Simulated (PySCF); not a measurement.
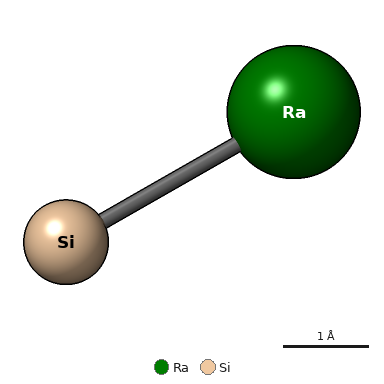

A diatomic species, drawn at its M06/cc-pVTZ-DK/X2C (UKS) bond length. The species is neutral and a spin triplet. Singly occupied orbitals: π↑↑. Program: PySCF 2.14.0; spin-free X2C-1e, Gaussian nucleus.

Give the equilibrium distance, the harmonic wavenumber and the dissociation energy to ground-configuration atoms with B3LYP/cc-pVTZ-DK/X2C (UKS); HF/cc-pVTZ-DK/X2C (ROHF); M06-2X/cc-pVTZ-DK/X2C (UKS); M06/cc-pVTZ-DK/X2C (UKS); PBE/cc-pVTZ-DK/X2C (UKS); PBE0/cc-pVTZ-DK/X2C (UKS); TPSSh/cc-pVTZ-DK/X2C (UKS); r2SCAN/cc-pVTZ-DK/X2C (UKS); wB97M-V/cc-pVTZ-DK/X2C (UKS).

The species is RaSi.

```csv
level,r_e (Å),ω_e (cm⁻¹),D_e (eV)
B3LYP/cc-pVTZ-DK/X2C (UKS),3.185,188,1.33
HF/cc-pVTZ-DK/X2C (ROHF),3.189,254,−1.91
M06-2X/cc-pVTZ-DK/X2C (UKS),3.189,189,1.46
M06/cc-pVTZ-DK/X2C (UKS),3.153,197,1.26
PBE/cc-pVTZ-DK/X2C (UKS),3.138,198,1.75
PBE0/cc-pVTZ-DK/X2C (UKS),3.146,199,1.65
TPSSh/cc-pVTZ-DK/X2C (UKS),3.144,199,1.74
r2SCAN/cc-pVTZ-DK/X2C (UKS),3.150,196,1.93
wB97M-V/cc-pVTZ-DK/X2C (UKS),3.185,189,1.26
```

The determinant isn't a pure spin state (⟨S²⟩ up to 2.67).
